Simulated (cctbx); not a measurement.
# What bonding does to the structure factors of Ca₃GeN

Ca₃GeN in the cubic space group Pm3̄m; a = 4.823 Å. Static structure factors of the conventional cell, from a PBE density from GPAW (a 550 eV cutoff and 5 × 5 × 5 k-points), are set against those of free spherical atoms at the same places. The cell and the atoms were relaxed with PBE first.

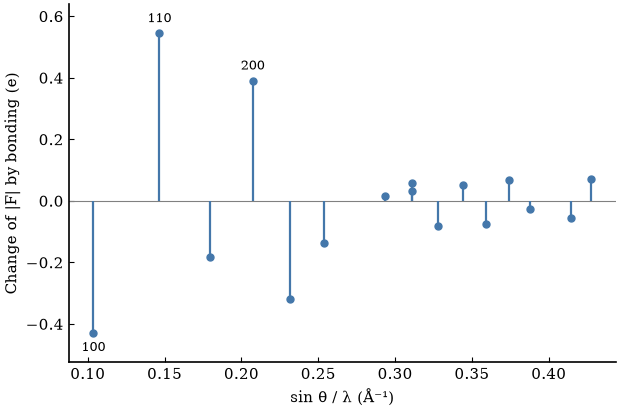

Among the reflections shown the largest change is on 110: |F| goes from 17.22 to 17.77 e, a change of +3.2 %. Past 0.29 Å⁻¹ no reflection shown changes by more than 0.09 e. Bonding rearranges the outer electrons, which are spread out and therefore scatter to small angles alone.

```
reflection  d (Å)  free atoms (e)  crystal (e)  change (e)
       100  4.823            6.04         5.61      −0.430
       110  3.410           17.22        17.77       0.544
       111  2.785           66.10        65.92      −0.181
       200  2.412           72.02        72.41       0.390
       210  2.157            6.88         6.56      −0.319
       211  1.969           14.52        14.38      −0.137
       220  1.705           61.22        61.24       0.017
       221  1.608            7.15         7.18       0.031
```

The run says nothing on whether this crystal structure is the stable one.

Unless a measurement is named, the values are calculated.

Measured cost of this study's runs, whether or not they are used above (Ca3GeN), on shared hosts:

| program | run | level | atoms | k-mesh | cutoff | hardware | wall time |
| --- | --- | --- | --- | --- | --- | --- | --- |
| GPAW | SCF and density | PBE | 5 | 5×5×5 | 550 eV | 4 MPI ranks of Arm Neoverse V2 | 7.6 s |
| cctbx | structure factors | – | – | – | – | 1 thread of Arm Neoverse V2 | 0.24 s |

Each time is that of one step. Some steps read the files of earlier runs, which need not all be listed here.
